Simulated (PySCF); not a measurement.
# Run report: SiNH7O, frequency calculation

SiNH7O, computed with RKS PBE0-D4/def2-SVP, density fitting (PySCF 2.14.0).

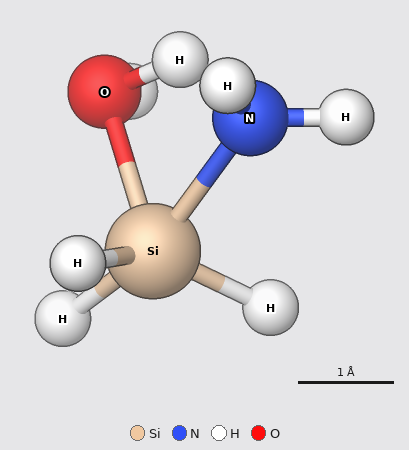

**Figure 1.** The structure as given in the input (ball-and-stick view, seen at a tilt). Bond lengths as drawn: H–N 1.01 Å, H–O 0.96 to 1.11 Å, H–Si 1.46 to 1.50 Å, N–Si 1.90 Å and O–Si 1.99 Å.

Input file:
```python
import json, numpy as np
from pyscf import gto, scf, dft, mp, cc
EV, BOHR = 27.211386245988, 0.529177210903
mol = gto.M(atom="""
Si -0.796800 0.083300 -0.404300
N 0.270300 -0.631000 1.001300
H -0.770400 -1.230900 -1.072400
H -1.663400 0.754600 0.567200
H -1.185400 0.888400 -1.613200
H 1.105300 0.283300 0.337000
O 0.962600 1.016400 -0.488600
H 0.073600 -0.369100 1.957100
H 0.546200 -1.603500 0.996700
H 1.458200 0.808400 -1.280800
""", basis="def2-svp", charge=0, spin=0, max_memory=8670, verbose=0)
def mean_field(mol, dm=None):
    mf = dft.RKS(mol, xc="pbe0").density_fit()
    mf.conv_tol = 1e-9; mf.grids.level = 4
    mf.kernel(dm0=dm)
    if not mf.converged: mf = mf.newton().run(mf.mo_coeff, mf.mo_occ)
    assert mf.converged
    return mf
def d4(mol):
    from pyscf.dispersion.dftd4 import DFTD4Dispersion
    real = gto.M(atom=[(mol.atom_pure_symbol(i), mol.atom_coord(i)) for i in range(10)], unit='B', charge=mol.charge, spin=None, basis='def2-svp', verbose=0)
    r = DFTD4Dispersion(real, xc="pbe0", atm=True).get_dispersion(grad=True); return r["energy"], r["gradient"]
def energy_and_gradient(mol, dm=None):
    mf = mean_field(mol, dm); e, g = d4(mol)
    return mf, (mf.e_tot + e) * EV, (mf.nuc_grad_method().kernel()[:10] + g) * EV / BOHR
out = {}
from pyscf.hessian import thermo
mf = mean_field(mol); n = mol.natm; h = mf.Hessian().kernel(); x0 = mol.atom_coords()
for i in range(n):
    for a in range(3):
        g = []
        for s in (1, -1):
            x = x0.copy(); x[i, a] += s * 0.005; g.append(d4(mol.set_geom_(x, unit='B', inplace=False))[1])
        h[i, :, a, :] += (g[0] - g[1]) / 0.01
for i in range(n): h[i, i] -= h[i].sum(0)  # translational sum rule: the analytic Hessian lacks the grid's response
w = thermo.harmonic_analysis(mol, h, imaginary_freq=False)['freq_wavenumber']; r = w[w > 0] * 1.239842e-4; T = [298.15, 498.15, 698.15, 898.15]
print("Vibrations: " + " ".join(f"{a:.2f}" for a in w) + f" cm⁻¹, zero-point energy {r.sum() / 2:.6f} eV")
A = [r.sum() / 2 + 8.617333e-5 * t * np.log(1 - np.exp(-r / 8.617333e-5 / t)).sum() for t in T]
out.update(energy=(mf.e_tot + d4(mol)[0]) * EV, converged=True, hessian=(h.transpose(0, 2, 1, 3).reshape(3 * n, -1) * EV / BOHR**2).round(5).tolist(), temperatures=T, free_energy=A)
out['s2'] = mf.spin_square()[0]; out['nelec'] = mol.nelec
print(f"Total energy {out['energy']:.6f} eV, <S^2> {out['s2']:.4f}")
json.dump(out, open("out.json", "w"), default=float)
```

Command:
```bash
OMP_NUM_THREADS=4 python run.py
```

Log:
```
Vibrations: -726.02 -174.45 -34.74 269.50 398.93 491.07 524.63 604.92 639.07 691.42 773.26 895.27 1011.85 1080.09 1167.24 1520.12 1548.08 2002.83 2142.45 2297.40 2364.60 3643.89 3737.69 3988.46 cm⁻¹, zero-point energy 1.970900 eV
Total energy -11515.302892 eV, <S^2> 0.0000
```

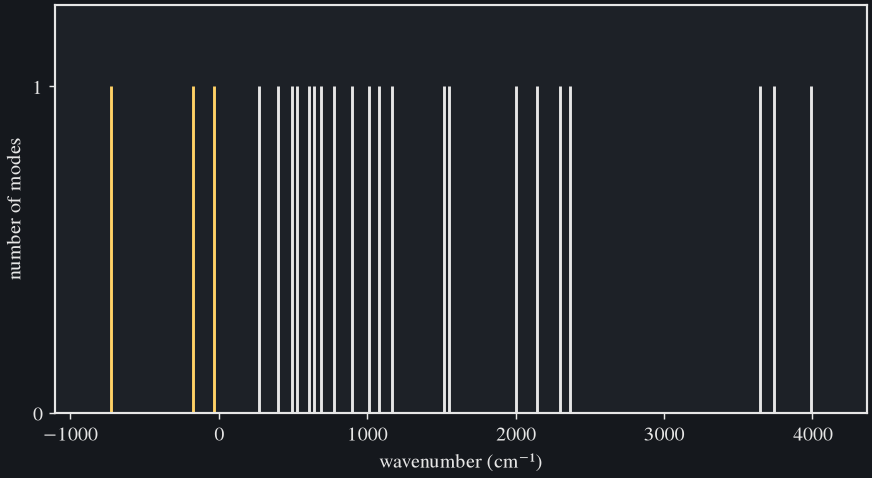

**Figure 2.** Harmonic vibrational wavenumbers from the force constants; neighbouring modes closer than 21 cm⁻¹ are counted in one stick, and imaginary ones are drawn at negative wavenumbers. 24 modes from 726i to 3988 cm⁻¹, 3 imaginary beyond 8i (726i, 174i, 35i cm⁻¹): not a minimum.

Key numbers:

- outcome: converged
- total energy: −11515.3029 eV
- hardware: 4 threads of Arm Neoverse V1, 23 GiB of memory available, shared host
- wall time: 70 s (CPU time 4.2 min)
- peak memory: 1.1 GiB
